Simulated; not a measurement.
# Simulated STM of Mo(111), part 2 of 3

Wanted: filled- and empty-state images of Mo(111).

Plane-wave DFT, r2SCAN, built-in PAW (the session's first sound run).

So far, work function, upper face (eV): step 2 (relaxation) 4.04.

### 3. Band densities for the images

This step: plane-wave DFT, r2SCAN, built-in PAW; Tersoff-Hamann images.

In the Tersoff-Hamann model the current follows the density of the states between the Fermi level and the bias, at the tip's place. That density is a faint tail, so the mesh is dense, empty bands are added and converged tightly, and narrow windows give the spectrum.

Contents of input.yaml:

```yaml
crystal:
  lattice:
    - [4.4547727179, 0.0, 0.0]
    - [-2.227386359, 3.8579463418, 0.0]
    - [0.0, 0.0, 25.1839400658]
  atoms:
    - { symbol: Mo, position: [0.0, 0.0, 0.3375166863] }
    - { symbol: Mo, position: [0.6666666667, 0.3333333333, 0.3736240894] }
    - { symbol: Mo, position: [0.3333333333, 0.6666666667, 0.4097314924] }
    - { symbol: Mo, position: [0.0, 0.0, 0.4403733971] }
    - { symbol: Mo, position: [0.6666666667, 0.3333333333, 0.4782040552] }
    - { symbol: Mo, position: [0.3333333333, 0.6666666667, 0.5171798041] }
    - { symbol: Mo, position: [0.0, 0.0, 0.5517342361] }
    - { symbol: Mo, position: [0.6666666667, 0.3333333333, 0.5923590473] }
    - { symbol: Mo, position: [0.3333333333, 0.6666666667, 0.620992621] }
    - { symbol: Mo, position: [0.0, 0.0, 0.6492167396] }
kpoints:
  mp_grid: { grid: [18, 18, 1] }
hamiltonian:
  xc: r2scan
scf:
  occupations: { method: fermi_dirac, width: 0.05 }
  convergence: { dr2_threshold: 1.0e-09 }
  n_extra_bands: 22
efield:
  axis: 3
  dipole_correction: true
  ramp_position: 0.97
  ramp_width: 0.06
output:
  band_densities:
    - { e_range: [-0.1, 0] }
    - { e_range: [-0.5, 0] }
    - { e_range: [-1.0, 0] }
    - { e_range: [0, 0.1] }
    - { e_range: [0, 0.5] }
    - { e_range: [0, 1.0] }
    - { e_range: [-2.0, -1.8] }
    - { e_range: [-1.8, -1.6] }
    - { e_range: [-1.6, -1.4] }
    - { e_range: [-1.4, -1.2] }
    - { e_range: [-1.2, -1.0] }
    - { e_range: [-1.0, -0.8] }
    - { e_range: [-0.8, -0.6] }
    - { e_range: [-0.6, -0.4] }
    - { e_range: [-0.4, -0.2] }
    - { e_range: [-0.2, 0.0] }
    - { e_range: [0.0, 0.2] }
    - { e_range: [0.2, 0.4] }
    - { e_range: [0.4, 0.6] }
    - { e_range: [0.6, 0.8] }
    - { e_range: [0.8, 1.0] }
    - { e_range: [1.0, 1.2] }
    - { e_range: [1.2, 1.4] }
    - { e_range: [1.4, 1.6] }
    - { e_range: [1.6, 1.8] }
    - { e_range: [1.8, 2.0] }
  band_residual_tolerance: 0.0001
  dos: { projected: true, e_range: [-5, 4] }
  write_potential: true
  write_density: true
  volumetric_format: npy
```

On the command line:

```
$ dft run input.yaml --threads 4 --pin off --max-ram 6144MiB --backend cpu --events-out ev --progress --plain --runs-dir out
```

Numbers of over 12 decimals in the logs are rounded to 6 here.

What it wrote:

```text
[...]
Crystal: 10 atoms, lattice volume = 432.818 Å³
Basis set: ecut = 500 eV, 10981 PW (Γ), exchange–correlation on 144×144×768 points (64 copies of the dense FFT grid, shifted against one another)
Bands: 92, of which v1, the nominal top of the filled ones, is band 70 counted from 1 (69 counted from 0)
Symmetry: 6 space group operations
[...]
k-points: 37 of 324 (time reversal used)
[...]
SCF iter   1: F=—  HF=-49668.649977 eV  |F-HF|=—  |Δ(HF+E_count)|=         —  Δρ=8.40e-3  dr2=9.00e-1  dr2_τ=2.13e-1  ethr=1.77e-3  p=-0.019 e·Å  D=-7.80e-3 V/Å  ΔV_dip=0.20 eV  dr2_dipole=2.96e-2  V_vac-E_F(+/−)=3.74/3.55 eV  ⟨swp⟩=8.3  Hψ=15628  notcnv=0  defer=92
[...]
SCF iter  13: F=-49668.653252 eV  HF=-49668.653252 eV  |F-HF|=1.46e-10  |Δ(HF+E_count)|=  4.58e-10  Δρ=1.50e-7  dr2=2.21e-10  dr2_τ=1.17e-11  ethr=1.00e-12  p=-0.035 e·Å  D=-1.45e-2 V/Å  ΔV_dip=0.36 eV  dr2_dipole=1.35e-13  V_vac-E_F(+/−)=4.02/3.66 eV  ⟨swp⟩=15.9  Hψ=12066  notcnv=0
SCF 1 converged in 13 iterations: F = -49668.653252 eV  dr2 = 2.21e-10
[...]
NSCF: frozen V_eff on 15 k-points
[...]
SCF converged after 13 iterations
Free energy (F): -49668.653252 eV
[...]
Internal energy: -49668.581465 eV  (E = F + TS)
E sigma→0 (E₀):  -49668.617358 eV
Entropy (-TS):   -0.071788 eV (-7.179 meV/atom)
Fermi energy:    5.189069 eV
Dipole field:    D = -0.014462 V/Å  (p = -0.034591 e·Å, saw-weighted, corrected)
Work function:   Φ+ = 4.0218 eV   Φ− = 3.6576 eV
[...]
--- Band table (eV; the first three rows and the last of 37) ---
  k-point 0: bands = [... 66 lower, 3.8158, 3.9265, 3.9265, 4.5543, 5.3410, 6.0994, 6.5267, 6.5267, ... 18 higher]
  k-point 1: bands = [... 66 lower, 3.8939, 3.9361, 4.0245, 4.5717, 5.3447, 6.1072, 6.4811, 6.4980, ... 18 higher]
  k-point 2: bands = [... 66 lower, 4.0207, 4.0238, 4.2590, 4.6324, 5.3530, 6.1263, 6.3160, 6.4207, ... 18 higher]
  k-point 36: bands = [... 66 lower, 4.4805, 4.5017, 4.5317, 4.9727, 5.1339, 5.4860, 5.5001, 5.9278, ... 18 higher]
--- Band densities, each state counted as filled ---
  window                                       electrons  max residual (eV)  cut levels
  e_range: [-0.1, 0]                            0.586420             4.2e-6           0
  e_range: [-0.5, 0]                            4.580247             4.2e-6           0
  e_range: [-1, 0]                              7.487654             4.2e-6           0
  e_range: [0, 0.1]                             1.111111             1.4e-5           0
  e_range: [0, 0.5]                             4.697531             2.7e-5           0
  e_range: [0, 1]                               8.407407             3.5e-5           0
  e_range: [-2, -1.8]                           3.055556             2.9e-6           0
  e_range: [-1.8, -1.6]                         3.123457             2.8e-6           0
  e_range: [-1.6, -1.4]                         2.790123             3.0e-6           0
  e_range: [-1.4, -1.2]                         2.308642             2.4e-6           0
  e_range: [-1.2, -1]                           1.697531             2.6e-6           0
  e_range: [-1, -0.8]                           1.592593             2.7e-6           0
  e_range: [-0.8, -0.6]                         0.759259             2.8e-6           0
  e_range: [-0.6, -0.4]                         1.703704             2.9e-6           0
  e_range: [-0.4, -0.2]                         2.049383             3.1e-6           0
  e_range: [-0.2, 0]                            1.382716             4.2e-6           0
  e_range: [0, 0.2]                             2.191358             2.7e-5           0
  e_range: [0.2, 0.4]                           1.432099             2.7e-5           0
  e_range: [0.4, 0.6]                           1.407407             3.1e-5           0
  e_range: [0.6, 0.8]                           1.493827             3.3e-5           0
  e_range: [0.8, 1]                             1.882716             3.5e-5           0
  e_range: [1, 1.2]                             3.222222             3.5e-5           0
  e_range: [1.2, 1.4]                           4.166667             3.5e-5           0
  e_range: [1.4, 1.6]                           2.604938             3.4e-5           0
  e_range: [1.6, 1.8]                           3.080247             3.5e-5           0
  e_range: [1.8, 2]                             3.388889             3.4e-5           0
```

Wall time 90 s (4 threads of Intel Xeon Platinum 8488C (Sapphire Rapids), shared host); peak memory 3.4 GiB; 5.9 min of CPU time.

This step gave:

```
energy at zero smearing        : -49668.6174 eV
work function, upper face      : 4.022 eV
work function, lower face      : 3.658 eV
dipole along the normal        : -0.03459 e·Å
decay constant at -0.1 V       : 1.140 Å⁻¹
decay constant at -0.5 V       : 1.120 Å⁻¹
decay constant at -1 V         : 1.117 Å⁻¹
decay constant at +0.1 V       : 1.121 Å⁻¹
decay constant at +0.5 V       : 1.097 Å⁻¹
decay constant at +1 V         : 1.002 Å⁻¹
step between the vacuum levels : 0.3642 eV
```

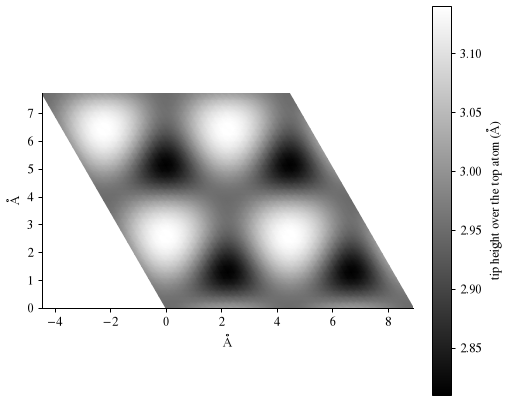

Tip height over the top atom over a1 and a2. Constant current at the density 3.126e-04 e/Å^3, sample bias +0.5 V. The cell is repeated, with its origin at the lower left corner.

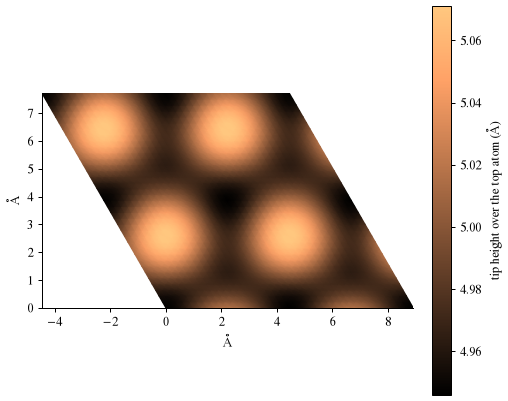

Tip height over the top atom over a1 and a2. Constant current at the density 3.913e-06 e/Å^3, sample bias +0.5 V. The cell is repeated, with its origin at the lower left corner.

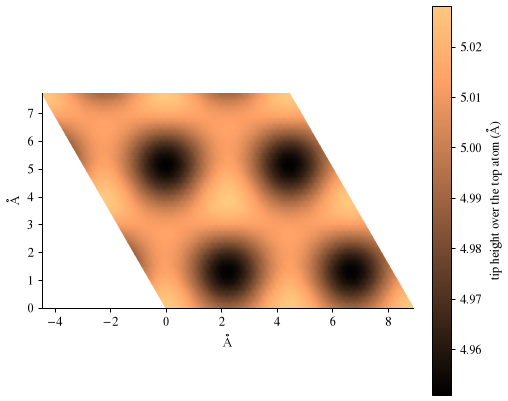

Tip height over the top atom over a1 and a2. Constant current at the density 1.221e-05 e/Å^3, sample bias +1 V. The cell is repeated, with its origin at the lower left corner.

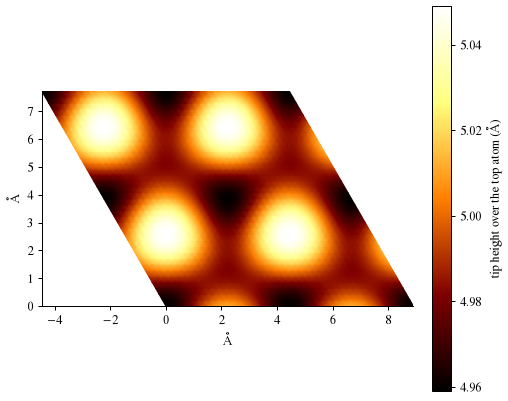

Tip height over the top atom over a1 and a2. Constant current at the density 3.321e-06 e/Å^3, sample bias -0.5 V. The cell is repeated, with its origin at the lower left corner.

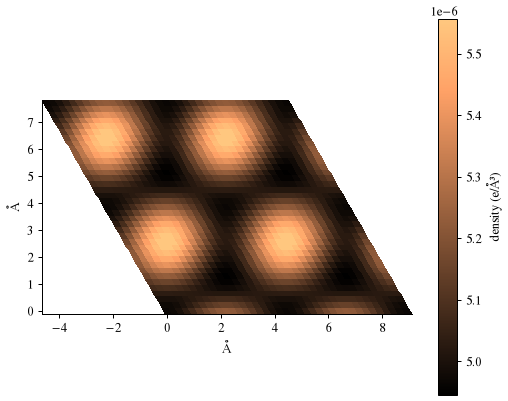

Density over a1 and a2. Constant height 5 Å over the top atom, sample bias -1 V. The cell is repeated, with its origin at the lower left corner.

Local density of states 4 A over the top atom against energy, zero at the Fermi level; values in e/(Å³ eV):

```csv
energy (eV),mean over the cell,over Mo (atom 10)
-1.90,1.4e-5,1.9e-5
-1.70,1.4e-5,2.1e-5
-1.50,2.2e-5,2.1e-5
-1.30,1.2e-5,9.7e-6
-1.10,1.8e-5,2.5e-5
-0.90,2.1e-5,2.3e-5
-0.70,3.0e-5,3.3e-5
-0.50,7.9e-5,9.2e-5
-0.30,8.1e-5,7.1e-5
-0.10,3.8e-5,2.6e-5
-0.05,4.6e-5,3.2e-5
0.05,9.0e-5,7.1e-5
0.10,1.1e-4,9.4e-5
0.30,3.9e-5,2.9e-5
0.50,4.0e-5,4.4e-5
0.70,4.1e-5,4.3e-5
0.90,2.3e-4,3.1e-4
1.10,2.7e-4,4.4e-4
1.30,1.1e-4,1.9e-4
1.50,1.5e-4,2.2e-4
1.70,3.3e-4,4.1e-4
1.90,1.7e-4,2.2e-4
```

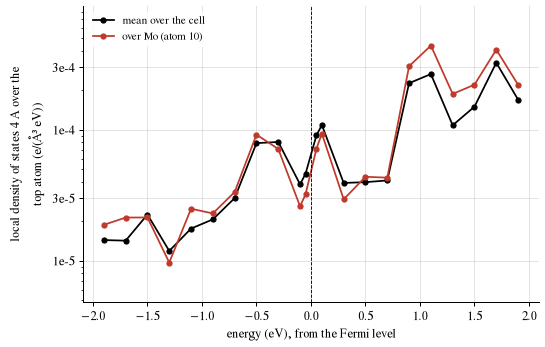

Local density of states 4 A over the top atom, plotted against energy.

States from -1 to 0 eV. Table of planar mean of the window's density by height over the top atom:

```csv
height over the top atom (Å),planar mean of the window's density (e/Å³)
1.50,0.00867
1.75,0.00553
2.00,0.00345
2.25,0.00212
2.50,0.00128
2.75,7.6e-4
3.00,4.5e-4
3.25,2.6e-4
3.50,1.5e-4
3.75,8.7e-5
4.00,5.0e-5
4.25,2.8e-5
4.50,1.6e-5
4.75,9.1e-6
5.00,5.2e-6
5.25,2.9e-6
5.50,1.6e-6
5.75,9.3e-7
6.00,5.2e-7
6.25,2.9e-7
6.50,1.7e-7
6.75,9.2e-8
7.00,5.1e-8
```

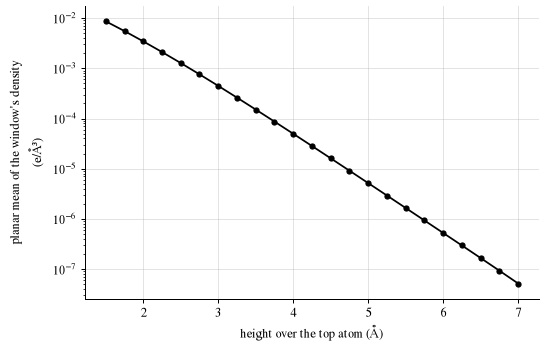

Planar mean of the window's density, plotted against height over the top atom.

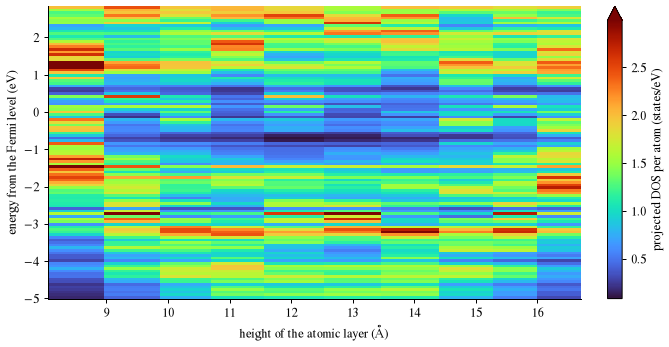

Projected DOS per atom over height of the atomic layer and energy from the Fermi level. Layers: Mo Mo Mo Mo Mo Mo Mo Mo Mo Mo from below.

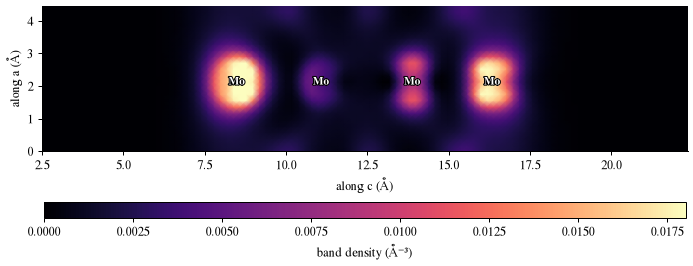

Band density in the ca plane at fractional y = 0.000, with atoms of Mo within 0.2 Å of it. The map starts off the cell's origin, so that atoms lie inside it. The far vacuum is left out of the map.

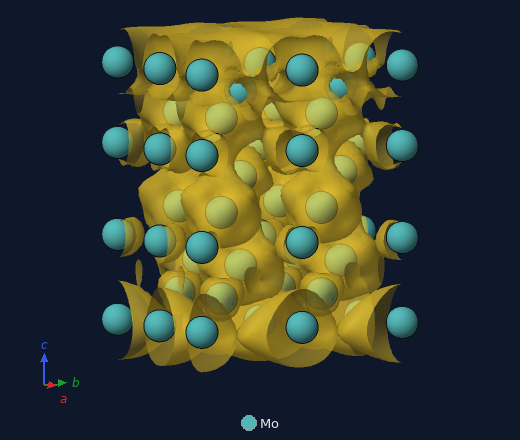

Surface of band density = 0.0025 Å⁻³, which holds about 70 % of the integral of its size. 2×2×1 cells are drawn.

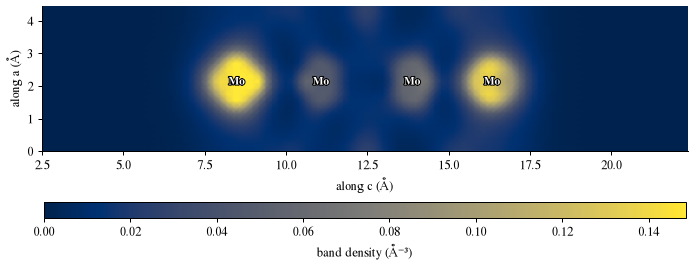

Band density in the ca plane at fractional y = 0.000, with atoms of Mo within 0.2 Å of it. The map starts off the cell's origin, so that atoms lie inside it. The far vacuum is left out of the map.

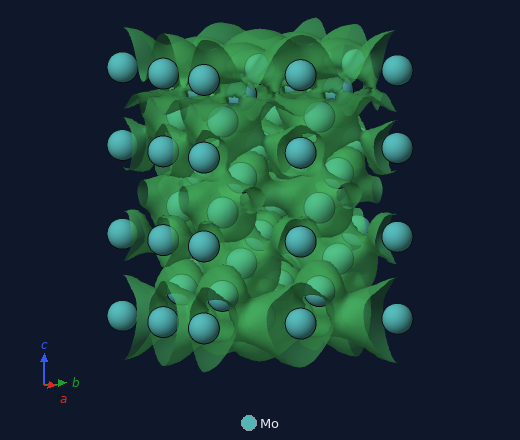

Surface of band density = 0.019 Å⁻³, which holds about 70 % of the integral of its size. 2×2×1 cells are drawn.

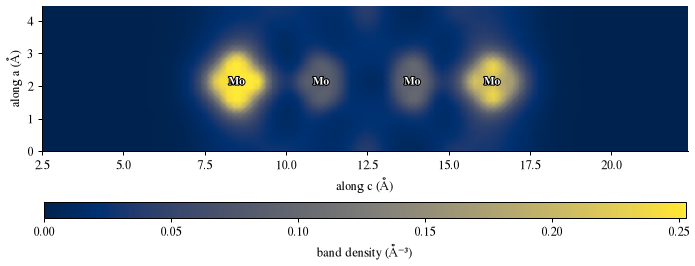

Band density in the ca plane at fractional y = 0.000, with atoms of Mo within 0.2 Å of it. The map starts off the cell's origin, so that atoms lie inside it. The far vacuum is left out of the map.

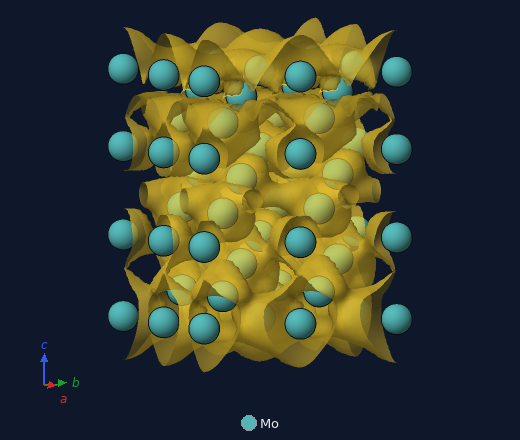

Surface of band density = 0.031 Å⁻³, which holds about 70 % of the integral of its size. 2×2×1 cells are drawn.

By hand: a state at energy E under a flat barrier decays with κ = 0.512 √(barrier in eV) Å⁻¹. For the window at +0.1 V the mean barrier is 4.02 − (+0.05) = 3.97 eV, so κ = 1.02 Å⁻¹ for states at the zone centre; the fit gives 1.12 Å⁻¹. It is larger, as for states with momentum along the surface, which decay faster.

Over the biases and setpoints the corrugation runs from 0.052 to 0.42 Å.

[end of part 2 of 3]

[Logs are printed without paths, hosts, clocks, repeated set-up lines and the standing remarks that a program may print on its own settings, such as how far it seeks lower states.]

[Hosts, paths, dates, database ids (printed as entryN), source tags and the programs' standing remarks are cut or masked in the printed files.]
